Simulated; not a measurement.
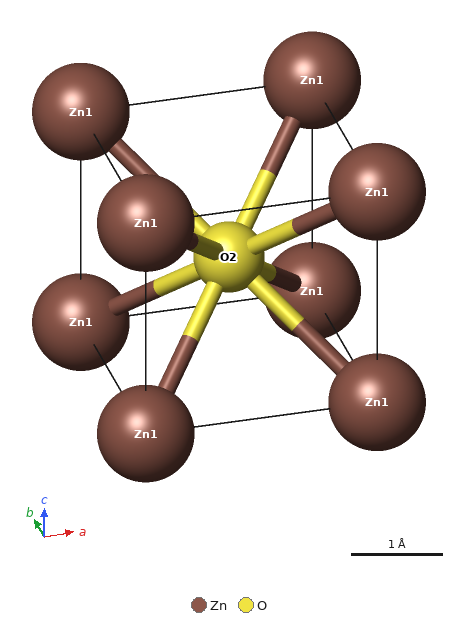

**Figure 1.** The starting structure (ball-and-stick view of the cell of the calculation, seen at an oblique angle; atoms are numbered from 1 in the order of the input).

ZnO: geometry relaxation

- system: ZnO (2 atoms in the cell)
- method: DFT, r2SCAN+rVV10, plane waves, PAW, no spin polarisation

The structure was built on a prototype by a generator. The geometry comes from this level: PBEsol. Figures and captions count atoms from 1; the log counts them from 0 in places.

Input file:
```yaml
crystal:
  lattice:
    - [2.6447867384, 0.0, 0.0]
    - [0.0, 2.6447867384, 0.0]
    - [0.0, 0.0, 2.6447867384]
  atoms:
    - { symbol: Zn, position: [0.0, 0.0, 0.0] }
    - { symbol: O, position: [0.5, 0.5, 0.5] }
kpoints:
  mp_grid: { grid: [8, 8, 8] }
hamiltonian:
  xc: r2scan
  dispersion: rvv10
scf:
  occupations: { method: fermi_dirac, width: 0.03 }
relax:
  f_tol: 0.01
  cell: {}
  max_steps: 120
```

Launched with:
```bash
dft run input.yaml --threads 2 --pin off --max-ram 2211MiB --backend cpu --events-out ev --progress --plain --runs-dir out
```

Log:
```
Engine: dft, x86_64-unknown-linux-gnu
Pseudopotentials: kind: paw
Pseudopotential: Zn, paw, valence charge 12, recommended cutoff 500 eV (meta_gga), Zn.paw
Pseudopotential: O, paw, valence charge 6, recommended cutoff 500 eV (meta_gga), O.paw
Functional definition: r2SCAN+rVV10
  parameter k0 = 0.174
  parameter k1 = 0.065
  parameter a1 = 4.9479
  exchange = r2scan_x(k0 = k0, k1 = k1, a1 = a1)
  correlation = r2scan_c + rvv10(11.95, 0.0093)
Crystal: 2 atoms, lattice volume = 18.500 Å³
Basis set: ecut = 500 eV, 461 PW (Γ), exchange–correlation on 96×96×96 points (64 copies of the dense FFT grid, shifted against one another)
Bands: 13, of which v1, the nominal top of the filled ones, is band 9 counted from 1 (8 counted from 0)
Symmetry: 48 space group operations
Space group: Pm-3m (ITA 221), of the structure as read, at distance tolerance 2.6e-5 Å
k-points: 35 of 512
Non-local potential: Zn, projectors of the file, l = 0: 2, l = 1: 2, l = 2: 3, l = 3: 1
Non-local potential: O, projectors of the file, l = 0: 2, l = 1: 2, l = 2: 1
PAW form: soft (Blöchl's): semilocal exchange-correlation on the pseudo side does not see the compensation charge
rVV10 density: all electrons in the spheres
PAW frozen core: Zn, regenerated for the run's functional (the file was generated under x = pbe(κ = 0.804, μ = 0.2195149727645171), c = pbe(β = 0.06672455060314922))
PAW frozen core: O, regenerated for the run's functional (the file was generated under x = pbe(κ = 0.804, μ = 0.2195149727645171), c = pbe(β = 0.06672455060314922))
PAW one-centre angular grid: Zn, 590 points (default); XC on 261 of its mesh's 2673 points in the sphere
PAW one-centre angular grid: O, 302 points (default); XC on 160 Gauss nodes
Initial density: superposition of atomic densities (neutral atoms: chi_scale 0, normalization atom), corrected by the library's trained network
Initial wavefunctions: pseudopotential atomic-orbital guess
Functional: x = r2scan, c = r2scan + rvv10(b = 11.95, C = 0.0093); τ floored in thin density (d = 2e-4 eV/Å³)
SCF iter   1: F=—  HF=-3892.097668 eV  |F-HF|=—  |Δ(HF+E_count)|=         —  Δρ=2.25e-2  dr2=4.97e-2  dr2_τ=4.45e-2  ethr=1.77e-3  ⟨swp⟩=4.9  Hψ=2442  notcnv=0
preconditioner: auto → none  [insulator: Δε(μ)=1.427 eV  Ē_g=17.570 eV  σ=0.030 eV  W_gap=0.91  n_scr=6 (ndim 8)  ℏωp=36.6 eV  f_vac=0.000  D(μ)=0.12/eV (n_scr^D=0)  ε∞_Penn≈5.3]
SCF iter   2: F=—  HF=-3892.119870 eV  |F-HF|=—  |Δ(HF+E_count)|=   2.22e-2  Δρ=5.47e-3  dr2=2.21e-3  dr2_τ=7.28e-4  ethr=2.76e-4  ⟨swp⟩=2.2  Hψ=1163  notcnv=0
SCF iter   3: F=—  HF=-3892.119283 eV  |F-HF|=—  |Δ(HF+E_count)|=   5.87e-4  Δρ=4.48e-3  dr2=1.41e-3  dr2_τ=7.64e-5  ethr=1.23e-5  ⟨swp⟩=2.0  Hψ=875  notcnv=0
SCF iter   4: F=—  HF=-3892.119429 eV  |F-HF|=—  |Δ(HF+E_count)|=   1.46e-4  Δρ=2.25e-3  dr2=1.01e-3  dr2_τ=6.55e-5  ethr=7.81e-6  ⟨swp⟩=2.2  Hψ=827  notcnv=0
SCF iter   5: F=—  HF=-3892.119183 eV  |F-HF|=—  |Δ(HF+E_count)|=   2.45e-4  Δρ=1.99e-4  dr2=7.42e-6  dr2_τ=8.78e-7  ethr=5.64e-6  ⟨swp⟩=2.0  Hψ=610  notcnv=0
SCF iter   6: F=—  HF=-3892.119181 eV  |F-HF|=—  |Δ(HF+E_count)|=   2.21e-6  Δρ=7.27e-5  dr2=8.39e-7  dr2_τ=3.23e-8  ethr=4.12e-8  ⟨swp⟩=1.7  Hψ=776  notcnv=0
SCF iter   7: F=-3892.119181 eV  HF=-3892.119181 eV  |F-HF|=1.34e-9  |Δ(HF+E_count)|=   1.39e-7  Δρ=4.76e-6  dr2=1.12e-9  dr2_τ=5.55e-10  ethr=5.56e-10  ⟨swp⟩=4.6  Hψ=1618  notcnv=0
SCF 1 converged in 7 iterations: F = -3892.119181 eV  dr2 = 1.12e-9
  greatest PAW one-centre occupation: 0.991 electrons in one spin orbital (limit 2), on the Zn atom at site 0 (counted from 0), in its partial waves of l = 2
relax step   1: F+E_penalty+E_count = -3892.11918088 eV  Δ(F+E_penalty+E_count) = +0.000e0 eV  max|allowed force component| = 2.524e-29 eV/Å  Δτ_max = 0.0000 Å  P = -1.599 GPa  Ω = 18.500 Å³  (7 SCF iters, dr2 threshold 1.00e-7 eV, accepted)
Crystal: 2 atoms, lattice volume = 18.409 Å³
rVV10 density: all electrons in the spheres
Initial density: handed on by an earlier stage of this run
Initial wavefunctions: those handed on with the density
iter 1 solved again at ethr=1.96e-7 eV; its pass at ethr=3.10e-3 eV (dr2=3.52e-5 eV) is discarded
SCF iter   1: F=—  HF=-3892.119685 eV  |F-HF|=—  |Δ(HF+E_count)|=         —  Δρ=5.10e-4  dr2=3.21e-5  dr2_τ=1.67e-4  ethr=1.96e-7  ⟨swp⟩=2.1  Hψ=2931  notcnv=0
automatic band count: iteration 1 solves 12 bands in place of 13: the levels show a gap, and the empty bands left out lie too high to hold charge; the band table lists the bands solved (type scf.n_extra_bands for more)
preconditioner: auto → none  [insulator: Δε(μ)=1.410 eV  Ē_g=15.400 eV  σ=0.030 eV  W_gap=0.92  n_scr=6 (ndim 8)  ℏωp=36.7 eV  f_vac=0.000  D(μ)=0.12/eV (n_scr^D=0)  ε∞_Penn≈6.7]
SCF iter   2: F=—  HF=-3892.119899 eV  |F-HF|=—  |Δ(HF+E_count)|=   2.15e-4  Δρ=2.82e-4  dr2=1.20e-5  dr2_τ=6.03e-7  ethr=1.78e-7  ⟨swp⟩=2.0  Hψ=736  notcnv=0
SCF iter   3: F=—  HF=-3892.119897 eV  |F-HF|=—  |Δ(HF+E_count)|=   2.18e-6  Δρ=1.35e-4  dr2=2.11e-6  dr2_τ=4.98e-7  ethr=6.65e-8  ⟨swp⟩=2.0  Hψ=720  notcnv=0
SCF iter   4: F=—  HF=-3892.119897 eV  |F-HF|=—  |Δ(HF+E_count)|=   1.78e-7  Δρ=5.48e-5  dr2=3.15e-7  dr2_τ=2.19e-8  ethr=1.17e-8  ⟨swp⟩=2.1  Hψ=599  notcnv=0
SCF iter   5: F=-3892.119897 eV  HF=-3892.119897 eV  |F-HF|=2.34e-8  |Δ(HF+E_count)|=   5.58e-8  Δρ=1.95e-5  dr2=4.14e-8  dr2_τ=3.92e-9  ethr=1.11e-9  ⟨swp⟩=4.1  Hψ=1454  notcnv=0
SCF 2 converged in 5 iterations: F = -3892.119897 eV  dr2 = 4.14e-8
relax step   2: F+E_penalty+E_count = -3892.11989700 eV  Δ(F+E_penalty+E_count) = -7.161e-4 eV  max|allowed force component| = 1.602e-30 eV/Å  Δτ_max = 0.0000 Å  P = -0.662 GPa  Ω = 18.409 Å³  energy of the carried Pulay correction = +7.109e-5 eV  (5 SCF iters, dr2 threshold 2.00e-7 eV, accepted)
Crystal: 2 atoms, lattice volume = 18.345 Å³
rVV10 density: all electrons in the spheres
iter 1 solved again at ethr=9.47e-8 eV; its pass at ethr=3.10e-3 eV (dr2=1.70e-5 eV) is discarded
SCF iter   1: F=—  HF=-3892.119973 eV  |F-HF|=—  |Δ(HF+E_count)|=         —  Δρ=3.61e-4  dr2=1.62e-5  dr2_τ=8.31e-5  ethr=9.47e-8  ⟨swp⟩=2.1  Hψ=2908  notcnv=0
automatic band count: iteration 1 solves 12 bands in place of 13: the levels show a gap, and the empty bands left out lie too high to hold charge; the band table lists the bands solved (type scf.n_extra_bands for more)
preconditioner: auto → none  [insulator: Δε(μ)=1.428 eV  Ē_g=15.430 eV  σ=0.030 eV  W_gap=0.92  n_scr=6 (ndim 8)  ℏωp=36.8 eV  f_vac=0.000  D(μ)=0.12/eV (n_scr^D=0)  ε∞_Penn≈6.7]
SCF iter   2: F=—  HF=-3892.120080 eV  |F-HF|=—  |Δ(HF+E_count)|=   1.07e-4  Δρ=2.04e-4  dr2=6.21e-6  dr2_τ=3.12e-7  ethr=9.01e-8  ⟨swp⟩=2.0  Hψ=736  notcnv=0
SCF iter   3: F=—  HF=-3892.120079 eV  |F-HF|=—  |Δ(HF+E_count)|=   1.09e-6  Δρ=9.70e-5  dr2=1.06e-6  dr2_τ=2.55e-7  ethr=3.45e-8  ⟨swp⟩=2.0  Hψ=718  notcnv=0
SCF iter   4: F=-3892.120079 eV  HF=-3892.120079 eV  |F-HF|=4.92e-8  |Δ(HF+E_count)|=   5.69e-8  Δρ=3.95e-5  dr2=1.56e-7  dr2_τ=1.18e-8  ethr=1.11e-9  ⟨swp⟩=3.0  Hψ=1616  notcnv=0
SCF 3 converged in 4 iterations: F = -3892.120079 eV  dr2 = 1.56e-7
relax step   3: F+E_penalty+E_count = -3892.12007896 eV  Δ(F+E_penalty+E_count) = -1.820e-4 eV  max|allowed force component| = 9.039e-30 eV/Å  Δτ_max = 0.0000 Å  P = +0.006 GPa  Ω = 18.345 Å³  energy of the carried Pulay correction = +1.211e-4 eV  (4 SCF iters, dr2 threshold 2.00e-7 eV, accepted)
rVV10 density: all electrons in the spheres
Initial wavefunctions: pseudopotential atomic-orbital guess (no wavefunctions were taken with the density)
iter 1 solved again at ethr=1.85e-8 eV; its pass at ethr=3.10e-3 eV (dr2=3.33e-6 eV) is discarded
SCF iter   1: F=—  HF=-3892.119944 eV  |F-HF|=—  |Δ(HF+E_count)|=         —  Δρ=4.60e-5  dr2=1.19e-7  dr2_τ=1.03e-7  ethr=1.85e-8  ⟨swp⟩=3.1  Hψ=3806  notcnv=0
preconditioner: auto → none  [insulator: Δε(μ)=1.428 eV  Ē_g=17.514 eV  σ=0.030 eV  W_gap=0.92  n_scr=6 (ndim 8)  ℏωp=36.8 eV  f_vac=0.000  D(μ)=0.12/eV (n_scr^D=0)  ε∞_Penn≈5.4]
SCF iter   2: F=—  HF=-3892.119948 eV  |F-HF|=—  |Δ(HF+E_count)|=   3.10e-6  Δρ=3.41e-5  dr2=7.31e-8  dr2_τ=1.53e-8  ethr=6.63e-10  ⟨swp⟩=2.0  Hψ=734  notcnv=0
SCF iter   3: F=—  HF=-3892.119948 eV  |F-HF|=—  |Δ(HF+E_count)|=   3.21e-8  Δρ=1.55e-5  dr2=9.93e-9  dr2_τ=6.08e-9  ethr=4.06e-10  ⟨swp⟩=2.0  Hψ=724  notcnv=0
SCF iter   4: F=—  HF=-3892.119948 eV  |F-HF|=—  |Δ(HF+E_count)|=   2.04e-8  Δρ=6.33e-6  dr2=3.07e-9  dr2_τ=1.02e-9  ethr=5.52e-11  ⟨swp⟩=2.3  Hψ=717  notcnv=0
SCF iter   5: F=—  HF=-3892.119948 eV  |F-HF|=—  |Δ(HF+E_count)|=   3.21e-9  Δρ=1.02e-6  dr2=7.79e-11  dr2_τ=1.35e-11  ethr=1.70e-11  ⟨swp⟩=2.0  Hψ=754  notcnv=0
SCF iter   6: F=-3892.119948 eV  HF=-3892.119948 eV  |F-HF|=9.09e-13  |Δ(HF+E_count)|=  5.96e-11  Δρ=1.32e-7  dr2=2.06e-12  dr2_τ=1.44e-13  ethr=1.00e-12  ⟨swp⟩=5.3  Hψ=1868  notcnv=0
SCF 4 converged in 6 iterations: F = -3892.119948 eV  dr2 = 2.06e-12
relax step   4: F+E_penalty+E_count = -3892.11994759 eV  Δ(F+E_penalty+E_count) = +1.314e-4 eV  max|allowed force component| = 4.799e-30 eV/Å  Δτ_max = 0.0000 Å  P = +0.005 GPa  Ω = 18.345 Å³  stress off target by 5.27e-3 GPa  SCF on the basis re-selected at this cell (its energy is not comparable with the rows above)  (6 SCF iters)
```

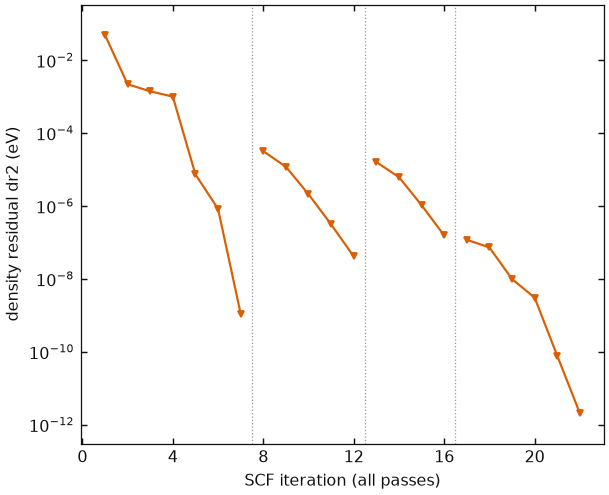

**Figure 2.** Convergence of the self-consistent field: density residual dr2 against the SCF iteration. The dotted lines part the SCF passes of the relaxation: geometry steps, rejected trials and re-solves on a re-selected basis. The passes take 7, 5, 4 and 6 iterations.

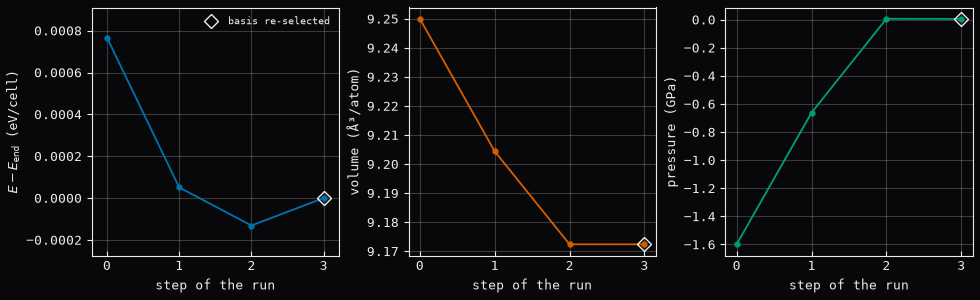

**Figure 3.** Progress of the relaxation, step by step (the first geometry is step 0 here and step 1 in the log). The energy falls by 0.9 meV per cell of the calculation in 2 geometry steps. All forces vanish by symmetry, so only the cell relaxes. The pressure goes from −1.60 to 0.01 GPa. No atom moves by more than 0.005 Å relative to the cell. A last SCF at the same geometry on a re-selected plane-wave basis shifts the energy by +0.1 meV per cell of the calculation.

```
basis re-selected at this cell: Δ(F+E_penalty+E_count) = +1.314e-4 eV, ΔP = -0.001 GPa vs the last step (what re-selecting the basis moved, of the pressure what is left beyond the Pulay correction that the steps carried, after the strain that the cell walked since its last selection, with what the two solves' SCF thresholds leave and, on support functions, any second-order correction that the steps lacked; it is no measure of the basis error at this ecutwfc). This SCF's stress stands 5.27e-3 GPa from its target on what of the cell is left free (relax.cell.stress_tol is 5.00e-2 GPa) and its largest allowed force component is 4.80e-30 eV/Å (relax.f_tol is 1.00e-2 eV/Å): within both
SCF converged after 6 iterations
Free energy (F): -3892.119948 eV
Harris-Foulkes:  -3892.119948 eV  (|F-HF|=9.09e-13)
Internal energy: -3892.119473 eV  (E = F + TS)
E sigma→0 (E₀):  -3892.119710 eV
Entropy (-TS):   -0.000475 eV (-0.237 meV/atom)
Fermi energy:    11.235839 eV
--- Per-component energies (eV) ---
  E_band       = 86.657476
  E_kinetic    = 307.404721
  E_local      = -1614.018241  (includes V_loc(G=0)·N_el)
  E_nonlocal   = 671.670118
  E_hartree    = 663.373187
  E_xc         = -195.355579
  E_vxc        = -157.671341  (∫ρ·V_xc dr)
  E_paw        = -2015.521725  (= ΣΔE_a)
  E_vpaw       = -456.833481  (= ΣTr[D̂ρ^β])
  E_aug_tail   = 0.000773  (compensation charges beyond the density's cutoff)
  E_vtau       = 9.358588  (kinetic-family band-sum trace: ∫τ·v_τ [+ j·A + Jᵃ·Aᵃ] dr)
  E_ewald      = -1709.458167
  E_core_change = -0.214560  (= ΣΔE_core)
  E_smearing   = -0.000475  (= −TS)
  E_closure    = 0.000000  (closes the sum)
  Σ components = -3892.119948   (vs F -3892.119948, Δ=0.00e0)
--- Forces (eV/Å), atoms counted from 1 ---
  atom   1  Zn    -0.00000000     0.00000000     0.00000000
  atom   2  O     -0.00000000    -0.00000000    -0.00000000
  max |Σ_I F_I| component: 1.14e-29 eV/Å
--- Stress (GPa, compression-positive) ---
        0.005273      -0.000000       0.000000
       -0.000000       0.005273       0.000000
        0.000000       0.000000       0.005273
  P = ⅓ Tr σ = 0.0053 GPa (0.053 kbar)
--- Relaxed structure (3 steps of the walk, 3 accepted, 1 SCFs on fresh bases) ---
  F+E_penalty+E_count = -3892.11994759 eV   max|allowed force component| = 4.799e-30 eV/Å   (the final SCF, on the basis selected at the relaxed cell)
  cell:  # Å, volume = 18.3448 Å³
    - [2.63737003608614, 3.209883240645393e-35, 4.81482486096809e-35]
    - [-9.62964972193618e-35, 2.63737003608614, 2.5679065925163143e-34]
    - [3.209883240645393e-35, 2.5679065925163143e-34, 2.63737003608614]
  atoms:
    - { symbol: Zn, position: [-3.9444089690217e-35, 6.434446986835036e-86, -3.0341607453938774e-36] }
    - { symbol: O, position: [0.49999999999999994, 0.49999999999999994, 0.49999999999999994] }
```

Trajectory as extended XYZ (Å, eV, eV/Å), 4 frames, from step=1 to step=4:
```
2
Lattice="2.6448 0.0000 0.0000 0.0000 2.6448 0.0000 0.0000 0.0000 2.6448" Properties=species:S:1:pos:R:3:forces:R:3 step=1 energy=-3892.11918 pressure_GPa=-1.60
Zn    0.0000    0.0000    0.0000    0.0000   0.0000   0.0000
O     1.3224    1.3224    1.3224    0.0000   0.0000   0.0000
2
Lattice="2.6404 0.0000 0.0000 0.0000 2.6404 0.0000 0.0000 0.0000 2.6404" Properties=species:S:1:pos:R:3:forces:R:3 step=2 energy=-3892.11990 pressure_GPa=-0.66
Zn    0.0000    0.0000    0.0000    0.0000   0.0000   0.0000
O     1.3202    1.3202    1.3202    0.0000   0.0000   0.0000
2
Lattice="2.6374 0.0000 0.0000 0.0000 2.6374 0.0000 0.0000 0.0000 2.6374" Properties=species:S:1:pos:R:3:forces:R:3 step=3 energy=-3892.12008 pressure_GPa=0.01
Zn    0.0000    0.0000    0.0000    0.0000   0.0000   0.0000
O     1.3187    1.3187    1.3187    0.0000   0.0000   0.0000
2
Lattice="2.6374 0.0000 0.0000 0.0000 2.6374 0.0000 0.0000 0.0000 2.6374" Properties=species:S:1:pos:R:3:forces:R:3 step=4 energy=-3892.11995 pressure_GPa=0.01
Zn    0.0000    0.0000    0.0000    0.0000   0.0000   0.0000
O     1.3187    1.3187    1.3187    0.0000   0.0000   0.0000
```

Key numbers:

```tsv
quantity	value
outcome	converged
space group (tolerance 0.01 Å)	Pm-3m (221)
electrons treated	18
free energy	−3892.1199 eV
Fermi energy	11.236 eV
pressure	0.01 GPa
final volume	18.34 Å³
largest force (length of the vector) at the end	under 0.001 eV/Å
final cell	a = 2.637 Å, b = 2.637 Å, c = 2.637 Å, α = 90.00°, β = 90.00°, γ = 90.00°
hardware	2 threads of Intel Xeon (Granite Rapids), 32 GiB of memory available, shared host
wall time	3.1 s (CPU time 5.8 s)
peak memory	0.42 GiB
```
